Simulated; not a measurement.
# NaCl: a response run at many settings

This session takes NaCl and sets out to vary one setting at a time.

Program: an electronic-structure code. Level of theory: DFT PBE, scalar-relativistic, plane waves, PAW. These are calculated values, not measurements.

**1. The structure to begin with**

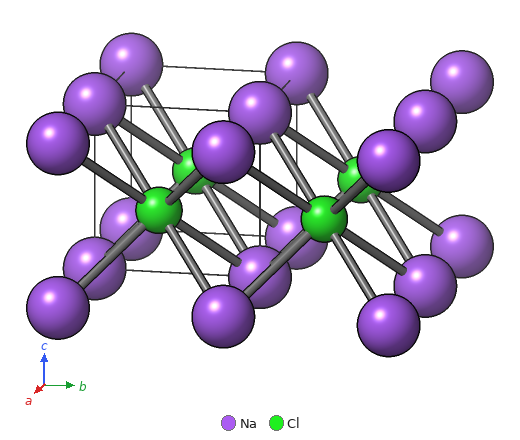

The starting structure, seen slightly off an axis (sodium purple, chlorine green). 2×2×1 cells are drawn. Atoms on the faces are drawn again on the opposite ones.

Coordinates:

```cif
data_structure
_symmetry_space_group_name_H-M 'P 1'
_symmetry_Int_Tables_number 1
_cell_length_a 3.4477
_cell_length_b 3.4477
_cell_length_c 3.4477
_cell_angle_alpha 90.000
_cell_angle_beta 90.000
_cell_angle_gamma 90.000
_cell_volume 40.98
loop_
_atom_site_label
_atom_site_type_symbol
_atom_site_fract_x
_atom_site_fract_y
_atom_site_fract_z
_atom_site_occupancy
Na1 Na 0.00000 0.00000 0.00000 1
Cl1 Cl 0.50000 0.50000 0.50000 1
```

This is a trial structure built by rule; it need not be a known or stable form of this composition.

This is a trial structure, the caesium chloride prototype, and another one may lie lower.

**2. The reference run: phonons at Γ**

The input, input.yaml:

```yaml
crystal:
  lattice:
    - [3.4477, 0.0, 0.0]
    - [0.0, 3.4477, 0.0]
    - [0.0, 0.0, 3.4477]
  atoms:
    - { symbol: Na, position: [0.0, 0.0, 0.0] }
    - { symbol: Cl, position: [0.5, 0.5, 0.5] }
basis:
  ecutwfc: 420
kpoints:
  mp_grid: { grid: [8, 8, 8] }
hamiltonian:
  xc: pbe
scf:
  occupations: { method: fixed }
output:
  eigenvalues: true
phonons:
  method: dfpt
  dielectric: true
  rigid_motions: translations
```

Launch:

```
$ dft run input.yaml --threads 1 --pin off --max-ram 1228MiB --backend cpu --events-out ev --progress --plain --runs-dir out
```

Output (excerpt; [...] marks lines left out):

```text
Warning: RAYON_NUM_THREADS=1 ignored (pool sized by the plan → 1); use --threads N
[...]
Pseudopotentials: kind: paw
Pseudopotential: Na, paw, valence charge 9, recommended cutoff 420 eV (normal), Na.paw
Pseudopotential: Cl, paw, valence charge 7, recommended cutoff 420 eV (normal), Cl.paw
Functional definition: PBE
[...]
Crystal: 2 atoms, lattice volume = 40.982 Å³
Basis set: ecut = 420 eV, 799 PW (Γ), exchange–correlation on 48×48×48 points (8 copies of the dense FFT grid, shifted against one another)
Bands: 12, of which v1, the nominal top of the filled ones, is band 8 counted from 1 (7 counted from 0)
Symmetry: 48 space group operations
k-points: 75 of 512 (irreducible under 8 space group operations, time reversal used)
[...]
SCF iter   1: F=—  HF=-2569.235732 eV  |F-HF|=—  |Δ(HF+E_count)|=         —  Δρ=8.87e-4  dr2=4.68e-4  ethr=1.77e-3  ⟨swp⟩=4.9  Hψ=4560  notcnv=0  defer=120
[...]
DFPT response loops at Γ: preconditioner auto → none (the input reference at scf.mixing.eps_inf says where Resta's filter doesn't serve); β = 0.50; Broyden in place of MSR1
── the response to a field inside a basis, on 8×8×8 k-points: an SCF that follows is theirs, and a resumed run solves both again ──
Bands: 9, of which v1, the nominal top of the filled ones, is band 8 counted from 1 (7 counted from 0)
[...]
Eigensolver: Dense (20 Hₖ)
[...]
  ε⁰ (static dielectric tensor: ions relaxed, cell fixed):
       13.890628    -0.000000     0.000000
       -0.000000    13.890628    -0.000000
        0.000000    -0.000000    13.890628
  ε⁰ − ε∞ (ionic part):
       11.149467    -0.000000     0.000000
       -0.000000    11.149467    -0.000000
        0.000000    -0.000000    11.149467
  softest optical mode at Γ: 103.64 cm⁻¹; the repairs (sum rule, projections) moved no ω² at Γ by more than (1.01 cm⁻¹)²
  Born effective charges Z* (e; rows j = field, columns β = displacement):
    site 0:
         1.17939   -0.00000    0.00000
        -0.00000    1.17939    0.00000
         0.00000    0.00000    1.17939
    site 1:
        -1.17939    0.00000   -0.00000
         0.00000   -1.17939    0.00000
         0.00000    0.00000   -1.17939
  Z* charge neutrality: 8.496e-4 e pre-enforcement
  solved inside a basis spanned on kpoints, on 8×8×8 k-points, its susceptibility summed on 12×12×12: ε∞ is read to err by 5.6e-3, Z* by 1.0e-2 e (field_mesh: kpoints solves on kpoints); Z* is corrected for what the basis lacks
  optical modes at Γ without the LO–TO term, one row a degenerate level:
      ω (cm⁻¹)  modes    IR ((D/Å)²/amu)
        103.64      3             6.9033
  optical modes at Γ + LO–TO along q̂ = [1.0000, 0.0000, 0.0000]:
      ω (cm⁻¹)  modes    IR ((D/Å)²/amu)
        103.64      2             4.6022
        233.30      1             2.3011
  optical modes at Γ + LO–TO along q̂ = [0.0000, 1.0000, 0.0000]:
      ω (cm⁻¹)  modes    IR ((D/Å)²/amu)
        103.64      2             4.6022
        233.30      1             2.3011
  optical modes at Γ + LO–TO along q̂ = [0.0000, 0.0000, 1.0000]:
      ω (cm⁻¹)  modes    IR ((D/Å)²/amu)
        103.64      2             4.6022
        233.30      1             2.3011
```

It took 36 s on 1 thread of an Arm CPU, shared host; peak memory 0.42 GiB.

The optical modes at Γ, the three translations left out and without the macroscopic field of LO modes (i: imaginary):

```csv
cm⁻¹,meV,modes,IR intensity ((D/Å)²/amu)
104,12.8,3,6.90
```

Born effective charges (e), diagonal parts, one row a distinct site:

```csv
atom,Z*xx,Z*yy,Z*zz,mean
Na1,1.18,1.18,1.18,1.18
Cl2,-1.18,-1.18,-1.18,-1.18
```

Each polar mode adds Δε = (4.92064×10⁷/V)·S/ν² along x (S its oscillator strength in e²/amu, ν in cm⁻¹, V = 40.98 Å³):

```csv
ν (cm⁻¹),S_xx,Δε
103.6,0.0997,11.15
```

The sum is 11.15; with ε∞,xx = 2.74 that makes 13.89, and the run's static tensor has 13.89.

For a wave vector along x the longitudinal modes lie at 233 cm⁻¹. The Lyddane–Sachs–Teller product Π(ν_LO/ν_TO)² = 5.07 matches ε0/ε∞ = 5.07.

**3. Trial: cutoff 100 eV**

input.yaml: that of step 2 with these lines changed.

```diff
@@ -9,3 +9,3 @@
 basis:
-  ecutwfc: 420
+  ecutwfc: 100
 kpoints:
@@ -16,2 +16,3 @@
   occupations: { method: fixed }
+  max_iter: 90
 output:
```

Launch:

```
$ dft run input.yaml --threads 1 --pin off --max-ram 1228MiB --backend cpu --events-out ev --progress --plain --runs-dir out
```

Output:

```text
Warning: basis.ecutwfc = 100 eV is below the records' recommended 420 eV, and the density's cutoff is lower with it unless basis.ecutrho_ratio is high enough to keep the records' density cutoff: compare with a run at a higher cutoff
Warning: RAYON_NUM_THREADS=1 ignored (pool sized by the plan → 1); use --threads N
Engine: dft, aarch64-unknown-linux-gnu
Pseudopotentials: kind: paw
Pseudopotential: Na, paw, valence charge 9, recommended cutoff 420 eV (normal), Na.paw
Pseudopotential: Cl, paw, valence charge 7, recommended cutoff 420 eV (normal), Cl.paw
Functional definition: PBE
  parameter kappa = 0.804
  parameter beta = 0.06672455060314922
  exchange = pbe_x(kappa = kappa, mu = beta*pi^2/3)
  correlation = pbe_c(beta = beta)
Crystal: 2 atoms, lattice volume = 40.982 Å³
Basis set: ecut = 100 eV, 81 PW (Γ), exchange–correlation on 24×24×24 points (8 copies of the dense FFT grid, shifted against one another)
Bands: 12, of which v1, the nominal top of the filled ones, is band 8 counted from 1 (7 counted from 0)
Symmetry: 48 space group operations
k-points: 75 of 512 (irreducible under 8 space group operations, time reversal used)
Non-local potential: Na, projectors of the file, l = 0: 3, l = 1: 2, l = 2: 1
Non-local potential: Cl, projectors of the file, l = 0: 2, l = 1: 2, l = 2: 2
PAW form: soft (Blöchl's): semilocal exchange-correlation on the pseudo side does not see the compensation charge
PAW one-centre angular grid: Na, 110 points (default); XC on 64 Gauss nodes
PAW one-centre angular grid: Cl, 110 points (default); XC on 64 Gauss nodes
Initial density: superposition of atomic densities (neutral atoms: chi_scale 0, normalization atom), corrected by the library's trained network
Initial wavefunctions: pseudopotential atomic-orbital guess
Functional: x = pbe(κ = 0.804, μ = 0.2195149727645171), c = pbe(β = 0.06672455060314922)
SCF iter   1: F=—  HF=-2488.375792 eV  |F-HF|=—  |Δ(HF+E_count)|=         —  Δρ=4.49e-1  dr2=3.61e1  ethr=1.77e-3  ⟨swp⟩=3.2  Hψ=3935  notcnv=0  defer=124
preconditioner: auto → none  [insulator: Δε(μ)=2.913 eV  Ē_g=17.019 eV  n_scr=6 (ndim 8)  ℏωp=21.7 eV  f_vac=0.067  ε∞_Penn≈2.6]
SCF iter   2: F=—  HF=-2456.756545 eV  |F-HF|=—  |Δ(HF+E_count)|=    3.16e1  Δρ=1.53e-1  dr2=3.69e0  ethr=1.77e-3  ⟨swp⟩=3.0  Hψ=3106  notcnv=0  defer=44
SCF iter   3: F=—  HF=-2452.514688 eV  |F-HF|=—  |Δ(HF+E_count)|=    4.24e0  Δρ=1.55e-2  dr2=3.28e-2  ethr=1.77e-3  ⟨swp⟩=2.0  Hψ=1693  notcnv=0  defer=111
SCF iter   4: F=—  HF=-2452.477431 eV  |F-HF|=—  |Δ(HF+E_count)|=   3.73e-2  Δρ=1.71e-3  dr2=7.64e-4  ethr=2.05e-4  ⟨swp⟩=2.0  Hψ=1661  notcnv=0  defer=138
SCF iter   5: F=—  HF=-2452.477598 eV  |F-HF|=—  |Δ(HF+E_count)|=   1.67e-4  Δρ=5.31e-4  dr2=6.34e-5  ethr=4.77e-6  ⟨swp⟩=2.2  Hψ=1327  notcnv=0  defer=135
SCF iter   6: F=—  HF=-2452.477626 eV  |F-HF|=—  |Δ(HF+E_count)|=   2.84e-5  Δρ=6.42e-5  dr2=1.15e-6  ethr=3.97e-7  ⟨swp⟩=1.9  Hψ=996  notcnv=0  defer=15
SCF iter   7: F=—  HF=-2452.477622 eV  |F-HF|=—  |Δ(HF+E_count)|=   4.08e-6  Δρ=6.61e-6  dr2=1.57e-8  ethr=7.17e-9  ⟨swp⟩=2.8  Hψ=1548  notcnv=0  defer=2
SCF iter   8: F=—  HF=-2452.477622 eV  |F-HF|=—  |Δ(HF+E_count)|=   4.58e-9  Δρ=2.42e-6  dr2=1.57e-9  ethr=9.81e-11  ⟨swp⟩=2.6  Hψ=1403  notcnv=0  defer=2
SCF iter   9: F=-2452.477622 eV  HF=-2452.477622 eV  |F-HF|=1.91e-11  |Δ(HF+E_count)|=   1.28e-9  Δρ=2.65e-7  dr2=1.96e-11  ethr=1.00e-12  ⟨swp⟩=4.2  Hψ=4942  notcnv=0
Error: refused after 9 iterations: one_centre_occupation = 2.91e0 (threshold 2.00e0); read on the Na atom at site 0 (counted from 0), in its partial waves of l = 1. The loop had accepted its state. The figure is how many electrons the atom's PAW partial-wave expansion lays in one spin orbital inside its sphere. Of a state that the partial waves describe, at an atom whose sphere does not reach far into another's, it is at most what a level can hold: about one, and more with the corrected tetrahedra; the threshold leaves room over one. Most likely the run has filled a ghost state, a level that the dataset's projectors bind and the atom lacks (a dataset that is sound under one functional can have one under another), or spheres, of atoms or of an atom and its images, overlap so deeply that the expansion counts electrons twice. The SCF's residuals do not see that, and the energy, the forces and the levels can be wrong by many eV: no result is given. To try: another dataset for the element (`hamiltonian.pseudopotentials`: `source: dft` if the run read another table, another `kind`, or another file under `paw`); where atoms stand so close that spheres overlap deeply, one of a smaller sphere or a norm-conserving one, and a check of the cell and the positions; where they do not, in a run that starts from atoms and not from what this one saved, a damped mixing, which may end on a state that leaves the ghost empty: `scf.mixing.preconditioner: none` with `scf.mixing.beta` at its default or smaller; at another step of the mixing, smaller or larger, or under a restart policy an SCF can converge to a state of higher free energy: the input reference at `scf.mixing.restart` says how to compare two converged runs, both of this deck on this dataset (the refused run is not one); this check reads filled levels alone, so hold a damped run's empty levels and gap against another dataset's. If no spheres overlap deeply and the dataset is of this program's library, report it, with the deck
```

Run time: 1.3 s. Hardware: 1 thread of an Arm CPU, shared host; peak memory 0.22 GiB.

The run did not reach its result, so its numbers are not used.

**4. Changed: cutoff 300 eV**

input.yaml: that of step 3 with these lines changed.

```diff
@@ -9,3 +9,3 @@
 basis:
-  ecutwfc: 100
+  ecutwfc: 300
 kpoints:
@@ -16,3 +16,2 @@
   occupations: { method: fixed }
-  max_iter: 90
 output:
```

Launch:

```
$ dft run input.yaml --threads 1 --pin off --max-ram 1228MiB --backend cpu --events-out ev --progress --plain --runs-dir out
```

Output (excerpt; [...] marks lines left out):

```text
[...]
DFPT response loops at Γ: mixed as the last ones told, above
SCF converged after 8 iterations
Free energy (F): -2569.180363 eV
[...]
E sigma→0 (E₀):  -2569.180363 eV
Fermi energy:    2.770977 eV
[...]
--- Band table (eV; the first three rows and the last of 75) ---
  k-point 0: bands = ["-47.4107", "-19.3048", "-19.3048", "-19.3048", "-10.7715", "2.2411", "2.2411", "2.2411", "6.9103", "11.2433", "11.2433", "18.4754"]
[...]
--- Phonons (Γ-DFPT): 2 representative perturbations + reference, on 75 of 512 k-points (Σ response iterations 6) ---
  k mesh reduced under 8 symmetry operations, with k and −k counted as one. Each operation leaves every solved perturbation unchanged. A smaller set is not considered because the run solves the response to a homogeneous field
  ASR residual: 1.842e-4 → 0.000e0 eV/Å²; symmetrization residual: 3.898e-6 eV/Å²
[...]
        -0.00000   -1.17871    0.00000
         0.00000    0.00000   -1.17871
  Z* charge neutrality: 1.551e-3 e pre-enforcement
  solved inside a basis spanned on kpoints, on 8×8×8 k-points, its susceptibility summed on 12×12×12: ε∞ is read to err by 6.1e-3, Z* by 1.1e-2 e (field_mesh: kpoints solves on kpoints); Z* is corrected for what the basis lacks
  optical modes at Γ without the LO–TO term, one row a degenerate level:
      ω (cm⁻¹)  modes    IR ((D/Å)²/amu)
        102.88      3             6.8954
  optical modes at Γ + LO–TO along q̂ = [1.0000, 0.0000, 0.0000]:
      ω (cm⁻¹)  modes    IR ((D/Å)²/amu)
        102.88      2             4.5969
        232.86      1             2.2985
  optical modes at Γ + LO–TO along q̂ = [0.0000, 1.0000, 0.0000]:
      ω (cm⁻¹)  modes    IR ((D/Å)²/amu)
        102.88      2             4.5969
        232.86      1             2.2985
  optical modes at Γ + LO–TO along q̂ = [0.0000, 0.0000, 1.0000]:
      ω (cm⁻¹)  modes    IR ((D/Å)²/amu)
        102.88      2             4.5969
        232.86      1             2.2985
```

It took 36 s on 1 thread of an Arm CPU, shared host; peak memory 0.38 GiB.

**5. The same with field response on the run's own k mesh**

input.yaml: that of step 4 with these lines changed.

```diff
@@ -9,3 +9,3 @@
 basis:
-  ecutwfc: 300
+  ecutwfc: 420
 kpoints:
@@ -22 +22,2 @@
   rigid_motions: translations
+  field_mesh: kpoints
```

Launch:

```
$ dft run input.yaml --threads 1 --pin off --max-ram 1228MiB --backend cpu --events-out ev --progress --plain --runs-dir out
```

Output (excerpt; [...] marks lines left out):

```text
[...]
DFPT response loops at Γ: preconditioner auto → none (the input reference at scf.mixing.eps_inf says where Resta's filter doesn't serve); β = 0.50; Broyden in place of MSR1
SCF converged after 10 iterations
Free energy (F): -2569.235826 eV
[...]
E sigma→0 (E₀):  -2569.235826 eV
Fermi energy:    2.771722 eV
[...]
--- Band table (eV; the first three rows and the last of 75) ---
  k-point 0: bands = ["-47.3619", "-19.2586", "-19.2586", "-19.2586", "-10.7717", "2.2414", "2.2414", "2.2414", "6.9130", "11.2403", "11.2403", "18.4547"]
[...]
--- Phonons (Γ-DFPT): 2 representative perturbations + reference, on 75 of 512 k-points (Σ response iterations 7) ---
[...]
    site 1:
        -1.17987   -0.00000   -0.00000
        -0.00000   -1.17987    0.00000
         0.00000    0.00000   -1.17987
  Z* charge neutrality: 2.621e-5 e pre-enforcement
  k-mesh period / interband length: 27.6 Å / 1.54 Å = 17.95 at k = (0.0000, 0.0000, 0.0000), direct gap 4.672 eV — 14 or more, which is no proof of convergence
  optical modes at Γ without the LO–TO term, one row a degenerate level:
      ω (cm⁻¹)  modes    IR ((D/Å)²/amu)
        103.64      3             6.9089
  optical modes at Γ + LO–TO along q̂ = [1.0000, 0.0000, 0.0000]:
      ω (cm⁻¹)  modes    IR ((D/Å)²/amu)
        103.64      2             4.6059
        233.39      1             2.3030
  optical modes at Γ + LO–TO along q̂ = [0.0000, 1.0000, 0.0000]:
      ω (cm⁻¹)  modes    IR ((D/Å)²/amu)
        103.64      2             4.6059
        233.39      1             2.3030
  optical modes at Γ + LO–TO along q̂ = [0.0000, 0.0000, 1.0000]:
      ω (cm⁻¹)  modes    IR ((D/Å)²/amu)
        103.64      2             4.6059
        233.39      1             2.3030
```

Wall time 22 s (1 thread of an Arm CPU, shared host); peak memory 0.4 GiB.

**6. The same with XC grid level 1**

input.yaml: that of step 5 with these lines changed.

```diff
@@ -10,2 +10,3 @@
   ecutwfc: 420
+  xc_grid: 1
 kpoints:
@@ -22,2 +23 @@
   rigid_motions: translations
-  field_mesh: kpoints
```

Launch:

```
$ dft run input.yaml --threads 1 --pin off --max-ram 1228MiB --backend cpu --events-out ev --progress --plain --runs-dir out
```

Output (excerpt; [...] marks lines left out):

```text
[...]
DFPT response loops at Γ: mixed as the last ones told, above
SCF converged after 10 iterations
Free energy (F): -2569.235826 eV
[...]
E sigma→0 (E₀):  -2569.235826 eV
Fermi energy:    2.771728 eV
[...]
--- Band table (eV; the first three rows and the last of 75) ---
  k-point 0: bands = ["-47.3619", "-19.2586", "-19.2586", "-19.2586", "-10.7717", "2.2414", "2.2414", "2.2414", "6.9130", "11.2403", "11.2403", "18.4547"]
[...]
--- Phonons (Γ-DFPT): 2 representative perturbations + reference, on 75 of 512 k-points (Σ response iterations 7) ---
  ASR residual: 2.779e-3 → 0.000e0 eV/Å²; symmetrization residual: 3.723e-6 eV/Å²
  ASR residual per site (eV/Å²): 2.78e-3 1.63e-4
  Γ frequencies (cm⁻¹): 0.00 0.00 0.00 103.63 103.63 103.63
  ε∞ (high-frequency dielectric tensor):
        2.741166     0.000000     0.000000
        0.000000     2.741166     0.000000
[...]
        -0.00000   -1.17941    0.00000
         0.00000    0.00000   -1.17941
  Z* charge neutrality: 8.433e-4 e pre-enforcement
  solved inside a basis spanned on kpoints, on 8×8×8 k-points, its susceptibility summed on 12×12×12: ε∞ is read to err by 5.6e-3, Z* by 1.0e-2 e (field_mesh: kpoints solves on kpoints); Z* is corrected for what the basis lacks
  optical modes at Γ without the LO–TO term, one row a degenerate level:
      ω (cm⁻¹)  modes    IR ((D/Å)²/amu)
        103.63      3             6.9035
  optical modes at Γ + LO–TO along q̂ = [1.0000, 0.0000, 0.0000]:
      ω (cm⁻¹)  modes    IR ((D/Å)²/amu)
        103.63      2             4.6024
        233.30      1             2.3012
  optical modes at Γ + LO–TO along q̂ = [0.0000, 1.0000, 0.0000]:
      ω (cm⁻¹)  modes    IR ((D/Å)²/amu)
        103.63      2             4.6024
        233.30      1             2.3012
  optical modes at Γ + LO–TO along q̂ = [0.0000, 0.0000, 1.0000]:
      ω (cm⁻¹)  modes    IR ((D/Å)²/amu)
        103.63      2             4.6024
        233.30      1             2.3012
```

It took 41 s on 1 thread of an Arm CPU, shared host; peak memory 0.42 GiB.

**7. Trial: finite displacements of 0.01 Å in the cell itself**

input.yaml: that of step 6 with these lines changed.

```diff
@@ -10,3 +10,2 @@
   ecutwfc: 420
-  xc_grid: 1
 kpoints:
@@ -20,4 +19,5 @@
 phonons:
-  method: dfpt
-  dielectric: true
-  rigid_motions: translations
+  method: fd
+  dielectric: false
+  amplitude: 0.01
+  supercell: [1, 1, 1]
```

Launch:

```
$ dft run input.yaml --threads 1 --pin off --max-ram 1228MiB --backend cpu --events-out ev --progress --plain --runs-dir out
```

Output (excerpt; [...] marks lines left out):

```text
Warning: RAYON_NUM_THREADS=1 ignored (pool sized by the plan → 1); use --threads N
[...]
Pseudopotentials: kind: paw
Pseudopotential: Na, paw, valence charge 9, recommended cutoff 420 eV (normal), Na.paw
Pseudopotential: Cl, paw, valence charge 7, recommended cutoff 420 eV (normal), Cl.paw
Functional definition: PBE
[...]
Crystal: 2 atoms, lattice volume = 40.982 Å³
Basis set: ecut = 420 eV, 799 PW (Γ), exchange–correlation on 48×48×48 points (8 copies of the dense FFT grid, shifted against one another)
Bands: 12, of which v1, the nominal top of the filled ones, is band 8 counted from 1 (7 counted from 0)
Symmetry: 48 space group operations
k-points: 35 of 512
[...]
SCF iter   1: F=—  HF=-2569.235769 eV  |F-HF|=—  |Δ(HF+E_count)|=         —  Δρ=8.67e-4  dr2=4.42e-4  ethr=1.77e-3  ⟨swp⟩=4.9  Hψ=2127  notcnv=0  defer=54
[...]
Symmetry: 6 space group operations
[...]
--- Forces (eV/Å), atoms counted from 1 ---
  atom   1  Na    -0.00000000     0.00000000    -0.00000000
  atom   2  Cl     0.00000000    -0.00000000     0.00000000
[...]
--- Band table (eV; the first three rows and the last of 35) ---
  k-point 0: bands = ["-47.3619", "-19.2586", "-19.2586", "-19.2586", "-10.7717", "2.2414", "2.2414", "2.2414", "6.9130", "11.2403", "11.2403", "18.4547"]
[...]
--- Phonons: 2 displaced members + reference (amplitude 0.01 Å, Σ member SCF iterations 11) ---
  symmetry images taken by strict's conditions (phonons.symmetry_images: auto; settled by no image being taken that strict refuses)
  ASR residual: 5.684e-5 → 0.000e0 eV/Å²; symmetrization residual: 6.152e-5 eV/Å²
  largest component of a force at the reference: 3.7e-30 eV/Å
  ASR residual per site (eV/Å²): 5.68e-5 3.87e-5
  Γ frequencies (cm⁻¹): 0.00 0.00 0.00 103.67 103.67 103.67
  density of states and harmonic sums: on the 18×18×18 q-mesh, interpolated from the force constants of a 1×1×1 supercell (no non-analytic term)
  largest difference from the sums on the solved wave vectors: F 7.00e-1 eV, S 9.58e-4 and C_V 2.58e-4 eV/K
[...]
```

Wall time 9.2 s (1 thread of an Arm CPU, shared host); peak memory 0.32 GiB.

[end of part 1 of 2]
